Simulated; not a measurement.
Run report: Bk, atomic calculation

The neutral berkelium atom in the configuration [Rn] 5f9 7s2 (open shells shared over both j by 2j + 1). Computed at this level: Dirac Kohn-Sham, BLYP, spin-unpolarised, spherical densities, finite nucleus (the in-house radial solver).

Output:
```
1s1/2   1   2.0000       -4840.21514886
2s1/2   1   2.0000        -922.63676585
2p1/2   1   2.0000        -892.55546987
2p3/2   1   4.0000        -708.90995458
3s1/2   1   2.0000        -236.77588522
3p1/2   1   2.0000        -222.76970804
3p3/2   1   4.0000        -179.87089089
3d3/2   1   4.0000        -157.63265743
3d5/2   1   6.0000        -149.20190702
4s1/2   1   2.0000         -62.11001505
4p1/2   1   2.0000         -55.63794413
4p3/2   1   4.0000         -44.15672969
4d3/2   1   4.0000         -33.86016538
4d5/2   1   6.0000         -31.78928619
4f5/2   1   6.0000         -18.22529393
4f7/2   1   8.0000         -17.66187279
5s1/2   1   2.0000         -14.06190906
5p1/2   1   2.0000         -11.43720398
5p3/2   1   4.0000          -8.54571924
5d3/2   1   4.0000          -4.68934962
5d5/2   1   6.0000          -4.25901742
5f5/2   1   3.8571          -0.14997984
5f7/2   1   5.1429          -0.09662862
6s1/2   1   2.0000          -1.97657364
6p1/2   1   2.0000          -1.20848884
6p3/2   1   4.0000          -0.76419595
7s1/2   1   2.0000          -0.14181138
6d3/2   1   0.0000          -0.03984632
6d5/2   1   0.0000          -0.02533635
7p1/2   1   0.0000          -0.04521921
7p3/2   1   0.0000          -0.02600227
Etot -32200.468495433593
Ekin 40602.360703333594
Encl -84195.6139662552
Eh 11922.895547956592
Exc -530.1107804685769
err 1.4675776136425285e-08
it 16
```

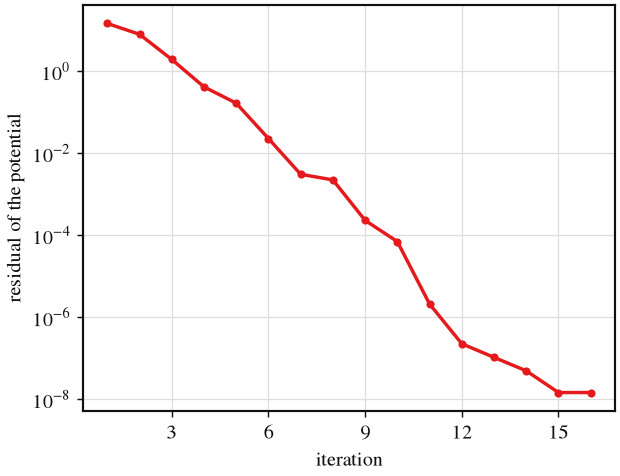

*Convergence: residual of the potential against the iteration.*

The residual falls almost steadily, with no more than small rises or pauses. It goes from 15 to 1.5×10⁻⁸ in 16 steps.

Orbitals:

```tsv
orbital	occupation	energy (eV)	⟨r⟩ (bohr)	outer maximum (bohr)
1s	2	−131709.0	0.01260	0.00736
2s	2	−25106.2	0.05203	0.0447
2p1/2	2	−24287.7	0.04176	0.0314
2p3/2	4	−19290.4	0.05270	0.0410
3s	2	−6443.0	0.1358	0.127
3p1/2	2	−6061.9	0.1271	0.117
3p3/2	4	−4894.5	0.1467	0.136
3d3/2	4	−4289.4	0.1260	0.104
3d5/2	6	−4060.0	0.1317	0.109
4s	2	−1690.1	0.2937	0.281
4p1/2	2	−1514.0	0.2909	0.276
4p3/2	4	−1201.6	0.3288	0.312
4d3/2	4	−921.382	0.3234	0.299
4d5/2	6	−865.031	0.3344	0.309
4f5/2	6	−495.936	0.3190	0.260
4f7/2	8	−480.604	0.3243	0.264
5s	2	−382.644	0.6019	0.575
5p1/2	2	−311.222	0.6218	0.589
5p3/2	4	−232.541	0.7021	0.662
5d3/2	4	−127.604	0.7740	0.705
5d5/2	6	−115.894	0.8020	0.728
6s	2	−53.785	1.333	1.21
6p1/2	2	−32.885	1.492	1.32
6p3/2	4	−20.795	1.772	1.53
5f5/2	3.857	−4.081	1.229	0.889
7s	2	−3.859	3.981	3.32
5f7/2	5.143	−2.629	1.288	0.908
7p1/2	0	−1.230	5.621	4.45
6d3/2	0	−1.084	3.618	2.33
6d5/2	0	−0.689	4.149	2.55
```

Slater integrals of the outer shells (hartree):

| integral | value |
| --- | --- |
| F0(5f7/2,5f7/2) | 0.7215 |
| F2(5f7/2,5f7/2) | 0.3477 |
| F4(5f7/2,5f7/2) | 0.2241 |
| F6(5f7/2,5f7/2) | 0.1636 |
| F0(5f7/2,7s1/2) | 0.2894 |
| G3(5f7/2,7s1/2) | 0.0175 |
| F0(5f7/2,5f5/2) | 0.7363 |
| F2(5f7/2,5f5/2) | 0.3559 |
| F4(5f7/2,5f5/2) | 0.2297 |
| F6(5f7/2,5f5/2) | 0.1678 |
| G0(5f7/2,5f5/2) | 0.7340 |
| G2(5f7/2,5f5/2) | 0.3554 |
| G4(5f7/2,5f5/2) | 0.2294 |
| G6(5f7/2,5f5/2) | 0.1676 |
| F0(5f7/2,6p3/2) | 0.5723 |
| F2(5f7/2,6p3/2) | 0.2471 |
| G2(5f7/2,6p3/2) | 0.1656 |
| G4(5f7/2,6p3/2) | 0.1202 |
| F0(5f7/2,7p1/2) | 0.2120 |
| F2(5f7/2,7p1/2) | 0.0303 |

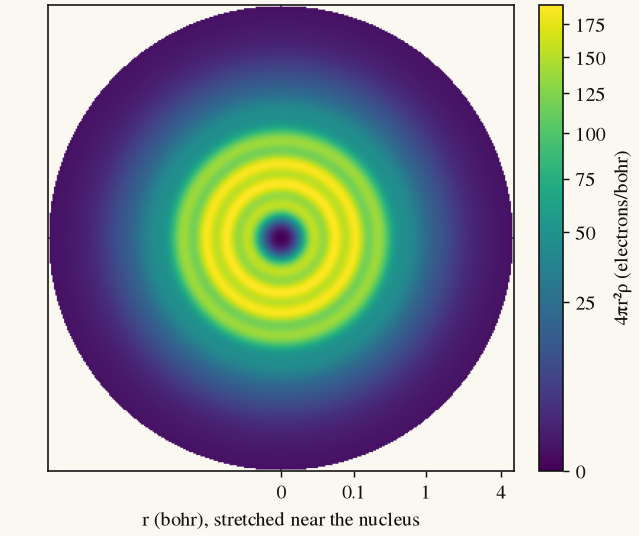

*The radial density 4πr²ρ as a disc about the nucleus, with the radius drawn as r to the power 0.3.*

There are 4 maxima, at r = 0.00797, 0.0388, 0.109 and 0.267 bohr, parted by minima at 0.0168, 0.0685 and 0.192 bohr, inside which lie 2.1, 10.8 and 30.2 electrons. The configuration has 7 principal shells, so not every shell has a maximum of its own.

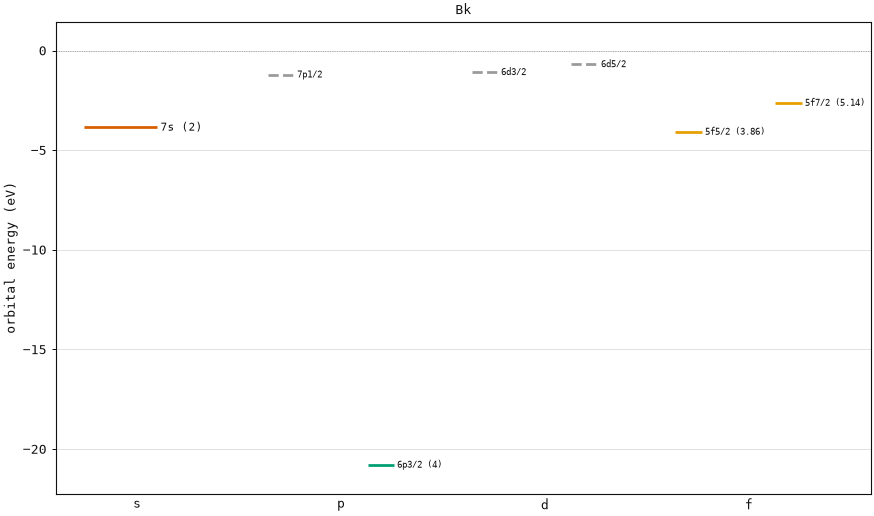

*The outer levels are drawn by angular momentum (occupations in brackets, the lower j at the left of each column, empty levels dashed).*

The highest occupied level is 5f7/2 at −2.63 eV. From the top down the occupied levels run 5f7/2 (−2.63 eV), 7s (−3.86 eV), 5f5/2 (−4.08 eV), 6p3/2 (−20.8 eV). The lowest empty level drawn is 7p1/2 at −1.23 eV. Spin-orbit splittings: 6d 0.395 eV, 5f 1.45 eV.

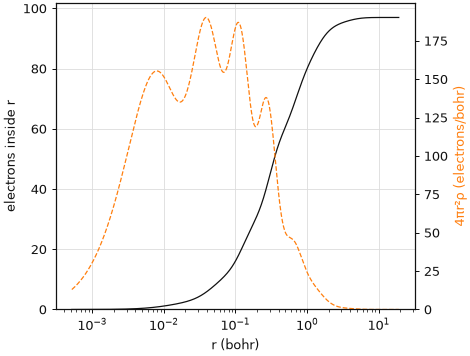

*The number of electrons inside radius r (solid) and the radial density 4πr²ρ (dashed).*

The count levels off at 97 electrons. Half of them lie within 0.334 bohr, 90 % within 1.41 bohr and 99 % within 3.96 bohr. The radial density has minima at 0.0168, 0.0685 and 0.192 bohr, where the count stands at 2.1, 10.8 and 30.2; these part the shells that the density resolves.

The input:
```
Z 97
configuration [Rn] 5f9 7s2 6d0 7p0
relativity Dirac
functional b88,lyp
spin unpolarised
j_filling average
nucleus finite rms 5.8153 fm
c 137.035999084
```

Energies in input and log are in hartree, lengths in bohr (the nuclear radius in fm).

Launched within a batch (the task file carries these settings):
```bash
python <driver script> task.json out
```

Summary:

| quantity | value |
| --- | --- |
| outcome | converged |
| total energy | −32200.4685 hartree |
| kinetic energy | 40602.3607 hartree |
| electron–nucleus energy | −84195.6140 hartree |
| Hartree energy | 11922.8955 hartree |
| exchange–correlation energy | −530.110780 hartree |
| radius at density 0.001 e/bohr³ | 5.11 bohr |
| SCF iterations | 16 |
| hardware | 1 thread of Arm Neoverse V2, 108 GiB of memory available, shared host |

Timing: the run behind this needed 0.21 s of wall time on one thread of Arm Neoverse V2. The machine was shared with other jobs, which can slow a run.
